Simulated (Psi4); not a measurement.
# BPH6 (SMILES [BH3-][PH3+]) at wB97M-V/def2-SVPD

Aim: the vertical electron affinity of BPH6 at wB97M-V/def2-SVPD, from 2 runs. 

Program for the calculation: Psi4 1.11.

1 further run of the same task is left out (it didn't finish).

**1. The system as given**

BPH6: 8 atoms, total charge 0, spin state singlet. SMILES: `[BH3-][PH3+]`. Geometry: relaxed at PBE0-D4/def2-TZVP.

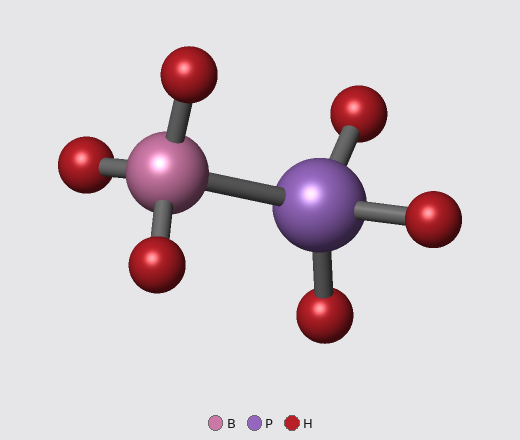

The structure, seen from a chosen angle (boron pink, phosphorus purple, hydrogen red).

**2. A single-point energy at wB97M-V/def2-SVPD**

Contents of run.py:

```python
import numpy as np
from ase.calculators.psi4 import Psi4
from ase import Atoms

mol = Atoms(['B', 'P', 'H', 'H', 'H', 'H', 'H', 'H'], positions=[
    [-0.556100, 0.227200, -0.914000],
    [0.433900, -0.181600, 0.667700],
    [-1.693400, 0.343100, -0.520100],
    [-0.367800, -0.730200, -1.628000],
    [-0.055500, 1.254200, -1.309900],
    [0.418800, 0.755700, 1.718800],
    [1.823100, -0.380300, 0.547100],
    [0.089200, -1.345200, 1.382600],
])
calc = Psi4(atoms=mol, method='wb97m-v', basis='def2-SVPD', memory='1600MB', num_threads=1, charge=0, multiplicity=1, label='psi4-calc', reference='rks')
calc.psi4.set_options({'puream': True, 'e_convergence': 1e-09, 'd_convergence': 1e-08, 'scf_type': 'pk', 'dft_radial_points': 99, 'dft_spherical_points': 590})
mol.calc = calc

print(f'energy: {mol.get_potential_energy():.6f} eV')
```

The run is started by

```console
$ python run.py
```

psi4-calc.dat:

```text
[...]
  Running in c1 symmetry.
[...]
  Nuclear repulsion =   59.544517156228110
[...]
  Multiplicity = 1
[...]
  Nalpha       = 13
  Nbeta        = 13
[...]
    Number of basis functions: 92
[...]
   @RKS iter   1:  -369.47687995027530   -2.92206e-01   4.08055e-03 ADIIS/DIIS
[...]
   @RKS iter  10:  -369.58876482693950   -6.99174e-12   3.33274e-09 DIIS
[...]
    Orbital Energies [Eh]
    ---------------------
    Doubly Occupied:
       1A    -77.426894     2A     -6.851233     3A     -6.787581
       4A     -4.905054     5A     -4.905054     6A     -4.901675
       7A     -0.822828     8A     -0.612853     9A     -0.538330
      10A     -0.538309    11A     -0.412730    12A     -0.399128
      13A     -0.399118
[...]
  @RKS Final Energy:  -369.58876482693950
   => Energetics <=
    Nuclear Repulsion Energy =             59.5445171562281104
    One-Electron Energy =                -625.7146156717732310
    Two-Electron Energy =                 218.2694274267006165
    DFT Exchange-Correlation Energy =     -21.7938950796977124
    Empirical Dispersion Energy =           0.0000000000000000
    VV10 Nonlocal Energy =                  0.1058013416026844
    Total Energy =                       -369.5887648269394958
[...]
 Multipole Moments:
 ------------------------------------------------------------------------------------
     Multipole            Electronic (a.u.)      Nuclear  (a.u.)        Total (a.u.)
 ------------------------------------------------------------------------------------
 L = 1.  Multiply by 2.5417464519 to convert [e a0] to [Debye]
 Dipole X            :          1.0927243           -0.2562415            0.8364827
 Dipole Y            :         -0.4515982            0.1061634           -0.3454348
 Dipole Z            :          1.7448464           -0.4084037            1.3364427
 Magnitude           :                                                    1.6140346
[...]
```

The script printed:

```text
energy: -10057.022550 eV
```

Run time: 3.7 min. Hardware: 1 thread of Intel Xeon Platinum 8259CL at 2.50GHz (Skylake/Cascade Lake), shared host; peak memory 1 GiB.

**3. The doublet anion at the same level**

Contents of input.json:

```json
{
  "schema_name": "qcschema_input",
  "schema_version": 1,
  "molecule": {
    "schema_name": "qcschema_molecule",
    "schema_version": 2,
    "symbols": ["B", "P", "H", "H", "H", "H", "H", "H"],
    "geometry": [-1.0508767, 0.42934578, -1.72720968, 0.81995217, -0.34317426, 1.26177013, -3.20006222, 0.64836503, -0.98284656, -0.69504127, -1.37987802, -3.07647413, -0.1048798, 2.37009451, -2.47535225, 0.7914173, 1.42806603, 3.24806126, 3.4451597, -0.71866285, 1.03386916, 0.16856357, -2.54205958, 2.61273534],
    "molecular_charge": -1,
    "molecular_multiplicity": 2,
    "fix_symmetry": "c1",
    "fix_com": true,
    "fix_orientation": true
  },
  "driver": "energy",
  "model": {
    "method": "wb97m-v",
    "basis": "def2-SVPD"
  },
  "keywords": {
    "reference": "uks",
    "puream": true,
    "e_convergence": 1e-09,
    "d_convergence": 1e-08,
    "scf_type": "pk",
    "dft_radial_points": 99,
    "dft_spherical_points": 590,
    "maxiter": 100
  }
}
```

The run is started by

```console
$ psi4 --qcschema input.json -n 1 --memory 1600MB
```

stdout:

```text
[...]
  Running in c1 symmetry.
[...]
  Nuclear repulsion =   59.544517167020494
[...]
  Multiplicity = 2
[...]
  Nalpha       = 14
  Nbeta        = 13
[...]
    Number of basis functions: 92
[...]
   @UKS iter   1:  -369.26360801230618   -7.89339e-02   5.73367e-03 ADIIS/DIIS
[...]
   @UKS iter  18:  -369.52966371149961   -2.93880e-11   9.35363e-09 DIIS
[...]
   @S^2 Observed:                7.505899343E-01
[...]
    Orbital Energies [Eh]
    ---------------------
    Alpha Occupied:
       1A    -77.226136     2A     -6.688658     3A     -6.590828
       4A     -4.707873     5A     -4.707873     6A     -4.704383
       7A     -0.638480     8A     -0.446430     9A     -0.352968
      10A     -0.352947    11A     -0.245652    12A     -0.239137
      13A     -0.239124    14A      0.056238
    Alpha Virtual:
      15A      0.197407    16A      0.252158    17A      0.252161
      18A      0.289151    19A      0.289166    20A      0.292763
      21A      0.313109    22A      0.313123    23A      0.318203
      24A      0.327635    25A      0.327642    26A      0.371664
[...]
  @UKS Final Energy:  -369.52966371149961
   => Energetics <=
    Nuclear Repulsion Energy =             59.5445171670204942
    One-Electron Energy =                -630.3843429986252431
    Two-Electron Energy =                 223.0384787212985884
    DFT Exchange-Correlation Energy =     -21.8356756354373758
    Empirical Dispersion Energy =           0.0000000000000000
    VV10 Nonlocal Energy =                  0.1073590342439917
    Total Energy =                       -369.5296637114996088
[...]
 Multipole Moments:
 ------------------------------------------------------------------------------------
     Multipole            Electronic (a.u.)      Nuclear  (a.u.)        Total (a.u.)
 ------------------------------------------------------------------------------------
 L = 1.  Multiply by 2.5417464519 to convert [e a0] to [Debye]
 Dipole X            :         -7.2924810            7.4500563            0.1575753
 Dipole Y            :          3.1345611           -3.1949599           -0.0603988
 Dipole Z            :        -10.3501607           10.6504964            0.3003357
 Magnitude           :                                                    0.3444989
[...]
```

The result, in JSON:

```text
{
 "driver": "energy",
 "model": {
  "method": "wb97m-v",
  "basis": "def2-SVPD"
 },
 "success": true,
 "return_result": -369.5296637114996,
 "properties": {
  "calcinfo_nbasis": 92,
  "calcinfo_nmo": 92,
  "calcinfo_nalpha": 14,
  "calcinfo_nbeta": 13,
  "calcinfo_natom": 8,
  "nuclear_repulsion_energy": 59.544517167020494,
  "return_energy": -369.5296637114996,
  "scf_one_electron_energy": -630.3843429986252,
  "scf_two_electron_energy": 223.0384787212986,
  "scf_vv10_energy": 0.10735903424399165,
  "scf_xc_energy": -21.835675635437376,
  "scf_dipole_moment": [0.1575753233382784, -0.06039878586965264, 0.3003356600603766],
  "scf_total_energy": -369.5296637114996,
  "scf_iterations": 18
 }
}
```

Wall time 6.8 min (1 thread of Intel Xeon Platinum 8259CL at 2.50GHz (Skylake/Cascade Lake), shared host); peak memory 1 GiB.

**4. What came out**

At wB97M-V/def2-SVPD:

```
                                         quantity          value
                       singlet BPH6: total energy  -369.58876 Eh
                      singlet BPH6: dipole moment         4.10 D
                        singlet BPH6: HOMO energy      -10.86 eV
                        singlet BPH6: LUMO energy        1.25 eV
                      singlet BPH6: HOMO–LUMO gap       12.11 eV
                      doublet anion: total energy  -369.52966 Eh
doublet anion: HOMO energy (highest over α and β)        1.53 eV
 doublet anion: LUMO energy (lowest over α and β)        5.17 eV
                              doublet anion: ⟨S²⟩          0.751
vertical electron affinity (to the doublet anion)      -1.608 eV
```

What this shows: The anion lies 1.61 eV (155 kJ/mol) above the neutral: the electron isn't bound at this level, and such a value depends on the basis. The HOMO (doublet anion) lies at positive energy, 1.53 eV; only total energies tell whether the electron is bound.
